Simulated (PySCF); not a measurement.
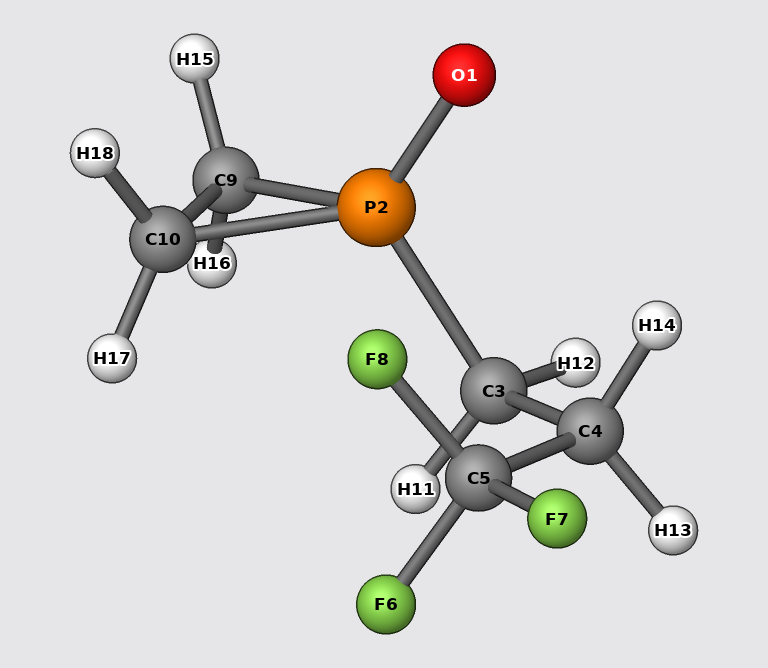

The questions are on isotropic NMR shieldings of the C atoms. Computed geometry: GFN2-xTB optimisation. No frequency run is at hand to confirm it as a minimum. Method: GIAO PBE0/pcSseg-1 NMR shielding, non-relativistic, gas phase (PySCF 2.14.0).

Give the isotropic NMR shieldings of the C atoms atom by atom.

| atom | σ (ppm) |
| --- | --- |
| C3 | 159.6 |
| C4 | 156.4 |
| C5 | 51.1 |
| C9 | 177.8 |
| C10 | 173.0 |

The geometry is semi-empirical. Around P such bond lengths and angles can be off by a tenth of an ångström or more and by several degrees, and values that hang on the shape move with them.

Timing: the PBE0/pcSseg-1 NMR shielding run behind this (18 atoms in its input) took 1.8 min on one thread (processor not recorded).
